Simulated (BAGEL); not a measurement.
# AlNH2ClF (SMILES [NH2][Al]([F])[Cl]) at B3LYP/6-31G(d) (density fitting with qzvpp-jkfit, spherical functions)

Aim: the energy change on altering one bond length of AlNH2ClF at B3LYP/6-31G* (density fitting with qzvpp-jkfit, spherical functions), from 2 runs. 

The calculation is run with BAGEL 1.2.2.

## 1. The system as given

AlNH2ClF: 6 atoms, total charge 0, spin state singlet. SMILES: `[NH2][Al]([F])[Cl]`. Geometry: relaxed at PBE0-D4/def2-TZVP.

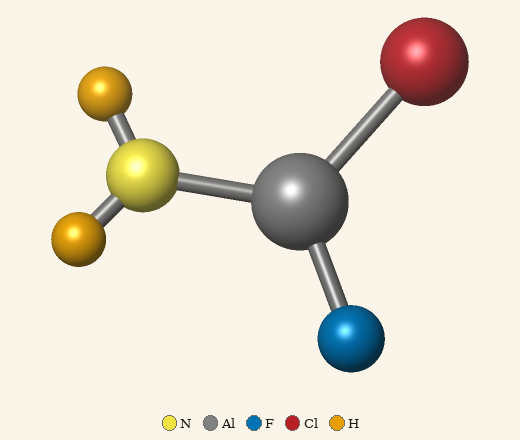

The structure, seen from a chosen angle (nitrogen yellow, aluminium grey, fluorine blue, chlorine red, hydrogen amber).

## 2. A single-point energy at B3LYP/6-31G(d) (density fitting with qzvpp-jkfit, spherical functions)

dft.json reads:

```json
{ "bagel": [

{
  "title": "molecule",
  "basis": "6-31gs.json",
  "df_basis": "qzvpp-jkfit",
  "angstrom": true,
  "geometry": [
    { "atom": "N", "xyz": [   -0.112300,    0.982600,   -0.025800 ] },
    { "atom": "Al", "xyz": [    0.152500,   -0.739100,    0.092300 ] },
    { "atom": "F", "xyz": [    1.041800,   -1.345500,    1.331100 ] },
    { "atom": "Cl", "xyz": [   -0.641100,   -2.049400,   -1.313600 ] },
    { "atom": "H", "xyz": [    0.246300,    1.661500,    0.624800 ] },
    { "atom": "H", "xyz": [   -0.645100,    1.426000,   -0.754900 ] }
  ]
},
{
  "title": "ks",
  "xc_func": "b3lyp"
},
{
  "title": "print",
  "file": "orbitals.molden",
  "orbitals": true
}

]}
```

The basis set 6-31G* is read from a file made from the Basis Set Exchange's data (not shown).

On the command line:

```sh
$ BAGEL_NUM_THREADS=1 BAGEL dft.json > dft.out
```

The log of the run:

```text
* using 1 threads per process

  ===============================================================
  ===============================================================

  *** Geometry ***

  { "atom" : "N", "xyz" : [     -0.212216,      1.856845,     -0.048755 ] },
  { "atom" : "Al", "xyz" : [      0.288183,     -1.396697,      0.174422 ] },
  { "atom" : "F", "xyz" : [      1.968717,     -2.542627,      2.515414 ] },
  { "atom" : "Cl", "xyz" : [     -1.211503,     -3.872805,     -2.482344 ] },
  { "atom" : "H", "xyz" : [      0.465440,      3.139780,      1.180701 ] },
  { "atom" : "H", "xyz" : [     -1.219062,      2.694749,     -1.426554 ] },

  Number of auxiliary basis functions:      446

  Since a DF basis is specified, we compute 2- and 3-index integrals:
    o Being stored without compression. Storage requirement is 0.016 GB

  Number of basis functions:       68
  Number of electrons      :       48

    * METHOD: MOLECULE                             0.13

  *** Kohn-Sham DFT ***

    * Removing 9896 points whose weight is below 1.00e-10
    * Grid points: 79540

  === Nuclear Repulsion ===
   197.6634665035

       - DIIS with orbital gradients will be used.

  === KS iteration (b3lyp / 6-31gs.json) ===
      0       -830.08914798          0.12328199           0.21
      1       -768.36994281          0.18224206           0.19
      2       -817.65770845          0.11969563           0.19
      3       -841.86275806          0.12172970           0.23
      4       -854.51058006          0.09785148           0.19
      5       -856.91053706          0.05893976           0.21
      6       -858.46252500          0.01677754           0.22
      7       -858.41727228          0.01697469           0.19
      8       -858.58088705          0.00754035           0.19
      9       -858.59919538          0.00104671           0.26
     10       -858.59949703          0.00065545           0.21
     11       -858.59964348          0.00005715           0.19
     12       -858.59964446          0.00001492           0.19
     13       -858.59964452          0.00000815           0.19
     14       -858.59964456          0.00000154           0.19
     15       -858.59964456          0.00000082           0.20
     16       -858.59964456          0.00000017           0.19
     17       -858.59964456          0.00000006           0.19
     18       -858.59964456          0.00000001           0.19
     19       -858.59964456          0.00000000           0.19
    * SCF iteration converged.

    * Permanent dipole moment:
           (    0.128513,    -1.072476,     0.018857) a.u.

    * METHOD: KS                                   4.28

    * METHOD: PRINT                                0.00

  ===============================================================
```

It took 4.8 s on 1 thread of Intel Xeon 6975P-C (Granite Rapids), shared host; peak memory 0.29 GiB.

## 3. The distorted shape, same level

dft.json reads:

```json
{ "bagel": [

{
  "title": "molecule",
  "basis": "6-31gs.json",
  "df_basis": "qzvpp-jkfit",
  "angstrom": true,
  "geometry": [
    { "atom": "N", "xyz": [      -0.291616,       0.643119,      -0.351130 ] },
    { "atom": "Al", "xyz": [      -0.026816,      -1.078581,      -0.233030 ] },
    { "atom": "F", "xyz": [       0.862484,      -1.684981,       1.005770 ] },
    { "atom": "Cl", "xyz": [      -0.820416,      -2.388881,      -1.638930 ] },
    { "atom": "H", "xyz": [       0.246300,       1.661500,       0.624800 ] },
    { "atom": "H", "xyz": [      -0.824416,       1.086519,      -1.080230 ] }
  ]
},

{
  "title": "ks",
  "xc_func": "b3lyp"
},

{
  "title": "print",
  "file": "orbitals.molden",
  "orbitals": true
}

]}
```

The basis set 6-31G* is read from a file made from the Basis Set Exchange's data (not shown).

On the command line:

```sh
$ BAGEL_NUM_THREADS=1 BAGEL dft.json > dft.out
```

The log of the run:

```text
* using 1 threads per process

  ===============================================================
  ===============================================================

  *** Geometry ***

  { "atom" : "N", "xyz" : [     -0.551074,      1.215319,     -0.663540 ] },
  { "atom" : "Al", "xyz" : [     -0.050675,     -2.038223,     -0.440363 ] },
  { "atom" : "F", "xyz" : [      1.629859,     -3.184153,      1.900630 ] },
  { "atom" : "Cl", "xyz" : [     -1.550362,     -4.514331,     -3.097129 ] },
  { "atom" : "H", "xyz" : [      0.465440,      3.139780,      1.180701 ] },
  { "atom" : "H", "xyz" : [     -1.557920,      2.053223,     -2.041339 ] },

  Number of auxiliary basis functions:      446

  Since a DF basis is specified, we compute 2- and 3-index integrals:
    o Being stored without compression. Storage requirement is 0.016 GB

  Number of basis functions:       68
  Number of electrons      :       48

    * METHOD: MOLECULE                             0.14

  *** Kohn-Sham DFT ***

    * Removing 9361 points whose weight is below 1.00e-10
    * Grid points: 80075

  === Nuclear Repulsion ===
   195.6451057054

       - DIIS with orbital gradients will be used.

  === KS iteration (b3lyp / 6-31gs.json) ===
      0       -830.42828204          0.12485651           0.21
      1       -773.60222324          0.18590907           0.19
      2       -818.48489325          0.11882447           0.19
      3       -840.87090835          0.12208685           0.23
      4       -852.78413942          0.11111388           0.19
      5       -855.13597118          0.07259406           0.20
      6       -858.42312805          0.01452885           0.19
      7       -858.40865920          0.01346347           0.19
      8       -858.51115929          0.00323846           0.19
      9       -858.51486132          0.00133327           0.19
     10       -858.51535597          0.00088069           0.21
     11       -858.51560930          0.00009119           0.21
     12       -858.51561213          0.00001869           0.18
     13       -858.51561223          0.00000670           0.18
     14       -858.51561225          0.00000079           0.18
     15       -858.51561225          0.00000033           0.19
     16       -858.51561225          0.00000010           0.19
     17       -858.51561225          0.00000004           0.19
     18       -858.51561225          0.00000002           0.19
     19       -858.51561225          0.00000000           0.19
    * SCF iteration converged.

    * Permanent dipole moment:
           (    0.122666,    -1.094902,     0.006349) a.u.

    * METHOD: KS                                   4.16

    * METHOD: PRINT                                0.00

  ===============================================================
```

Wall time 4.8 s (1 thread of Intel Xeon 6975P-C (Granite Rapids), shared host); peak memory 0.29 GiB.

## 4. Results

At B3LYP/6-31G* (density fitting with qzvpp-jkfit, spherical functions):

| quantity | value |
| --- | --- |
| first shape: total energy | -858.59964 Eh |
| first shape: dipole moment | 2.75 D |
| first shape: HOMO energy | -7.49 eV |
| first shape: LUMO energy | -0.75 eV |
| first shape: HOMO–LUMO gap | 6.73 eV |
| distorted shape: total energy | -858.51561 Eh |
| distorted shape: dipole moment | 2.80 D |
| distorted shape: HOMO energy | -7.35 eV |
| distorted shape: LUMO energy | -1.92 eV |
| distorted shape: HOMO–LUMO gap | 5.43 eV |
| energy change with the N1–H5 bond stretched from 1.006 to 1.510 Å | 2.287 eV |

In words: With the N1–H5 bond stretched from 1.006 to 1.510 Å the energy rises by 2.29 eV (221 kJ/mol). The first shape isn't relaxed at this level, so the change isn't measured from a minimum.
